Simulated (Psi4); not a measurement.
# GeNH4Cl (SMILES [NH2][GeH2][Cl]): levels of theory compared

Wanted: a comparison of 4 runs (B2PLYP/cc-pVDZ, CAM-B3LYP/cc-pVDZ, M06-2X/cc-pVDZ, wB97M-V/cc-pVDZ) of GeNH4Cl. 

Program for the calculation: Psi4 1.11.

1 further run of the same task is left out (set aside as unsound or not needed).

**1. The molecule**

GeNH4Cl: 7 atoms, total charge 0, spin state singlet. SMILES: `[NH2][GeH2][Cl]`. The Ge2–H7 distance was set to 2.295 Å, away from the relaxed value. At this shape a bond of the SMILES string is far longer than usual.

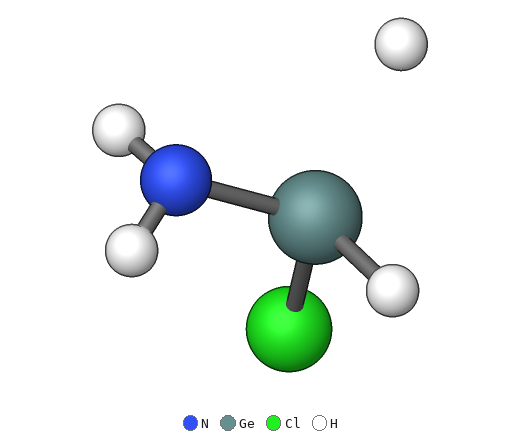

Viewed from a chosen angle; nitrogen blue, germanium teal, chlorine green, hydrogen white.

**2. The energy at B2PLYP/cc-pVDZ (density fitting for correlation) (run 1)**

File run.py:

```python
import psi4

psi4.set_memory(1600000000)
psi4.set_num_threads(1)
psi4.set_output_file('clgeh4n.out', False)

mol = psi4.geometry("""
0 1
N
Ge 1 1.817825
Cl 2 2.17566 1 112.79902
H 1 1.01041 2 114.97642 3 63.95289
H 1 1.010337 4 109.06445 2 130.83004
H 2 1.529861 1 108.67206 5 179.00947
H 2 2.2947 6 115.10104 1 122.11281
symmetry c1
""")

options = {'basis': 'cc-pVDZ', 'puream': True, 'e_convergence': 1e-09, 'd_convergence': 1e-08, 'scf_type': 'pk', 'dft_radial_points': 99, 'dft_spherical_points': 590, 'num_frozen_docc': 15}
psi4.set_options(options)

e_tot, wfn = psi4.energy('b2plyp', molecule=mol, return_wfn=True)
print(f'b2plyp energy: {e_tot:.10f} Eh')
```

Launch:

```sh
$ python run.py
```

clgeh4n.out:

```text
[...]
  Running in c1 symmetry.
[...]
  Nuclear repulsion =  270.292823758584746
[...]
  Multiplicity = 1
[...]
  Nalpha       = 30
  Nbeta        = 30
[...]
    Number of basis functions: 79
[...]
   @RKS iter   1: -2592.76529715088282   -3.36650e+00   1.48193e-02 DIIS/ADIIS
[...]
   @RKS iter  11: -2593.54604819924725   -3.18323e-11   8.63409e-09 DIIS
[...]
    Orbital Energies [Eh]
    ---------------------
    Doubly Occupied:
       1A   -401.567973     2A   -102.905053     3A    -50.864886
       4A    -45.206755     5A    -45.205936     6A    -45.205169
       7A    -14.856394     8A     -9.902830     9A     -7.541038
      10A     -7.536254    11A     -7.536133    12A     -6.701179
      13A     -4.791887    14A     -4.789780    15A     -4.788244
      16A     -1.465217    17A     -1.463692    18A     -1.461544
      19A     -1.459740    20A     -1.458634    21A     -0.987134
      22A     -0.921823    23A     -0.624533    24A     -0.573063
      25A     -0.472646    26A     -0.439858    27A     -0.395159
      28A     -0.375665    29A     -0.342438    30A     -0.321498
[...]
  @RKS Final Energy: -2593.54604819924725
   => Energetics <=
    Nuclear Repulsion Energy =            270.2928237585847455
    One-Electron Energy =               -4144.3866699585023525
    Two-Electron Energy =                1335.5908867141451992
    DFT Exchange-Correlation Energy =     -55.0430887134750222
    Empirical Dispersion Energy =           0.0000000000000000
    VV10 Nonlocal Energy =                  0.0000000000000000
    Total Energy =                      -2593.5460481992472523
[...]
 Multipole Moments:
 ------------------------------------------------------------------------------------
     Multipole            Electronic (a.u.)      Nuclear  (a.u.)        Total (a.u.)
 ------------------------------------------------------------------------------------
 L = 1.  Multiply by 2.5417464519 to convert [e a0] to [Debye]
 Dipole X            :         -1.0593438            0.6384948           -0.4208490
 Dipole Y            :          1.0983002           -0.9457531            0.1525471
 Dipole Z            :          3.0285167           -3.7887014           -0.7601848
 Magnitude           :                                                    0.8821935
[...]
```

Standard output:

```text
b2plyp energy: -2593.6906727795 Eh
```

Wall time 23 s (1 thread of Intel Xeon 6975P-C (Granite Rapids), shared host); peak memory 1.3 GiB.

**3. Energy and gradient at CAM-B3LYP/cc-pVDZ (run 2)**

File calc.dat:

```
memory 1.6 GB

molecule {
  0 1
  N     -1.443071     0.486499    -0.320787
  Ge    -0.070271    -0.025701     0.755113
  Cl    -0.255671    -2.083601     1.436413
  H     -2.351071     0.497799     0.122313
  H     -1.509071    -0.014301    -1.195787
  H     -0.090871     0.835899     2.019113
  H      1.880200     0.061300    -0.450600
  symmetry c1
}

set {
  basis                cc-pVDZ
  puream               true
  e_convergence        1e-09
  d_convergence        1e-08
  scf_type             pk
  dft_radial_points    99
  dft_spherical_points 590
}

energy_value, wavefunction = gradient('cam-b3lyp', return_wfn=True)
oeprop(wavefunction, 'QUADRUPOLE', 'MULLIKEN_CHARGES', 'MAYER_INDICES', title='CAM-B3LYP')
```

Launch:

```sh
$ psi4 -n 1 calc.dat calc.out
```

calc.out:

```text
[...]
  Running in c1 symmetry.
[...]
  Nuclear repulsion =  270.292811220278054
[...]
  Multiplicity = 1
[...]
  Nalpha       = 30
  Nbeta        = 30
[...]
    Number of basis functions: 79
[...]
   @RKS iter   1: -2593.59235451392396   -3.11347e+00   1.52769e-02 ADIIS/DIIS
[...]
   @RKS iter  12: -2594.41276208342106   -2.27374e-12   3.02313e-09 DIIS
[...]
  @RKS Final Energy: -2594.41276208342106
   => Energetics <=
    Nuclear Repulsion Energy =            270.2928112202780540
    One-Electron Energy =               -4144.1591431323568031
    Two-Electron Energy =                1368.8642209367026226
    DFT Exchange-Correlation Energy =     -89.4106511080451440
    Empirical Dispersion Energy =           0.0000000000000000
    VV10 Nonlocal Energy =                  0.0000000000000000
    Total Energy =                      -2594.4127620834210575
[...]
  -Total Gradient:
     Atom            X                  Y                   Z
    ------   -----------------  -----------------  -----------------
       1       -0.010081764225    -0.004078370638     0.001645640404
       2       -0.046174076294    -0.002050957109     0.030443230400
       3       -0.001140924070     0.002497279516    -0.000050453464
       4        0.006533368660     0.000298035941    -0.005050345208
       5        0.000302679409     0.003419055011     0.006065352336
       6       -0.003524318176    -0.001488148049     0.000210408857
       7        0.054082802481     0.001397319376    -0.033259045982
[...]
 Multipole Moments:
 ------------------------------------------------------------------------------------
     Multipole            Electronic (a.u.)      Nuclear  (a.u.)        Total (a.u.)
 ------------------------------------------------------------------------------------
 L = 1.  Multiply by 2.5417464519 to convert [e a0] to [Debye]
 Dipole X            :          2.2078997           -2.9221943           -0.7142945
 Dipole Y            :          0.4679803            0.0104350            0.4784153
 Dipole Z            :          2.5207096           -2.6677835           -0.1470738
 Magnitude           :                                                    0.8721976
 L = 2.  Multiply by 1.3450342976 to convert [e a0^2] to [Debye ang]
 Quadrupole XX       :       -103.2244095           76.2932622          -26.9311473
 Quadrupole XY       :         23.8358705          -24.1032397           -0.2673692
[...]
  Mulliken Charges: (a.u.)
   Center  Symbol    Alpha    Beta     Spin     Total
       1     N     3.64876  3.64876  0.00000 -0.29751
       2    GE    15.76883 15.76883  0.00000  0.46235
       3    CL     8.63415  8.63415  0.00000 -0.26831
       4     H     0.44385  0.44385  0.00000  0.11231
       5     H     0.44187  0.44187  0.00000  0.11625
       6     H     0.51443  0.51443  0.00000 -0.02887
       7     H     0.54811  0.54811  0.00000 -0.09622
   Total alpha = 30.00000, Total beta = 30.00000, Total charge = -0.00000
  Mayer Bond Indices:
[...]
```

Wall time 1.9 min (1 thread of Intel Xeon 6975P-C (Granite Rapids), shared host); peak memory 1.3 GiB.

Run 3 isn't shown in full; the table further down has it.

**4. The energy at wB97M-V/cc-pVDZ (run 4)**

File calc.inp:

```
memory 1.6 GB

molecule {
  N     -1.443071     0.486499    -0.320787
  Ge    -0.070271    -0.025701     0.755113
  Cl    -0.255671    -2.083601     1.436413
  H     -2.351071     0.497799     0.122313
  H     -1.509071    -0.014301    -1.195787
  H     -0.090871     0.835899     2.019113
  H      1.880200     0.061300    -0.450600
  symmetry c1
}

set {
  basis cc-pVDZ
  reference rks
  puream true
  e_convergence 1e-09
  d_convergence 1e-08
  scf_type pk
  dft_radial_points 99
  dft_spherical_points 590
}

energy_value, wavefunction = energy("wb97m-v", return_wfn=True)
```

Launch:

```sh
$ psi4 -i calc.inp -o calc.out -n 1
```

calc.out:

```text
[...]
  Running in c1 symmetry.
[...]
  Nuclear repulsion =  270.292811220278054
[...]
  Multiplicity = 1
[...]
  Nalpha       = 30
  Nbeta        = 30
[...]
    Number of basis functions: 79
[...]
   @RKS iter   1: -2593.37336862097482   -3.27268e+00   1.46978e-02 DIIS/ADIIS
[...]
   @RKS iter  12: -2594.13791823201836   -1.27329e-11   6.85835e-09 DIIS
[...]
    Orbital Energies [Eh]
    ---------------------
    Doubly Occupied:
       1A   -399.440641     2A   -101.865222     3A    -50.164490
       4A    -44.570556     5A    -44.569677     6A    -44.568856
       7A    -14.526399     8A     -9.631510     9A     -7.334108
      10A     -7.328079    11A     -7.327906    12A     -6.476625
      13A     -4.612354    14A     -4.610112    15A     -4.608221
      16A     -1.402418    17A     -1.400953    18A     -1.399183
      19A     -1.397564    20A     -1.396589    21A     -0.988294
      22A     -0.928490    23A     -0.663033    24A     -0.604757
      25A     -0.509010    26A     -0.477460    27A     -0.435116
      28A     -0.412925    29A     -0.378640    30A     -0.359718
[...]
  @RKS Final Energy: -2594.13791823201836
   => Energetics <=
    Nuclear Repulsion Energy =            270.2928112202780540
    One-Electron Energy =               -4144.0669783165276385
    Two-Electron Energy =                1369.9265780076393639
    DFT Exchange-Correlation Energy =     -90.5374403126255345
    Empirical Dispersion Energy =           0.0000000000000000
    VV10 Nonlocal Energy =                  0.2471111692175507
    Total Energy =                      -2594.1379182320183645
[...]
 Multipole Moments:
 ------------------------------------------------------------------------------------
     Multipole            Electronic (a.u.)      Nuclear  (a.u.)        Total (a.u.)
 ------------------------------------------------------------------------------------
 L = 1.  Multiply by 2.5417464519 to convert [e a0] to [Debye]
 Dipole X            :          2.2164377           -2.9221943           -0.7057566
 Dipole Y            :          0.4730594            0.0104350            0.4834945
 Dipole Z            :          2.5201505           -2.6677835           -0.1476330
 Magnitude           :                                                    0.8681329
[...]
```

Wall time 1.9 min (1 thread of Intel Xeon 6975P-C (Granite Rapids), shared host); peak memory 1.2 GiB.

**5. All runs side by side**

| run | level | task | fitting correlation | energy (Eh) | HOMO energy (eV) | LUMO energy (eV) | HOMO–LUMO gap (eV) | wall time |
| --- | --- | --- | --- | --- | --- | --- | --- | --- |
| 1 | B2PLYP/cc-pVDZ (density fitting for correlation) | energy | density fitting | -2593.690673 | -8.75 | -0.76 | 7.99 | 23 s |
| 2 | CAM-B3LYP/cc-pVDZ | gradient | – | -2594.412762 | -9.05 | -0.92 | 8.13 | 1.9 min |
| 3 | M06-2X/cc-pVDZ | gradient | – | -2594.271689 | -8.79 | -0.88 | 7.92 | 67 s |
| 4 | wB97M-V/cc-pVDZ | energy | – | -2594.137918 | -9.79 | -0.04 | 9.75 | 1.9 min |

**6. What came out**

```
            quantity           value
 run 4: total energy  -2594.13792 Eh
run 4: dipole moment          2.21 D
  run 4: HOMO energy        -9.79 eV
  run 4: LUMO energy        -0.04 eV
run 4: HOMO–LUMO gap         9.75 eV
```

What this shows: Over runs 2, 3, 4 the dipole moment (its size) runs from 2.21 D (wB97M-V/cc-pVDZ) to 2.25 D (M06-2X/cc-pVDZ). The HOMO–LUMO gap runs from 7.92 eV (M06-2X/cc-pVDZ) to 9.75 eV (wB97M-V/cc-pVDZ). Totals of different functionals can't be ranked against each other. All runs together took 5.3 min, the longest 1.9 min.
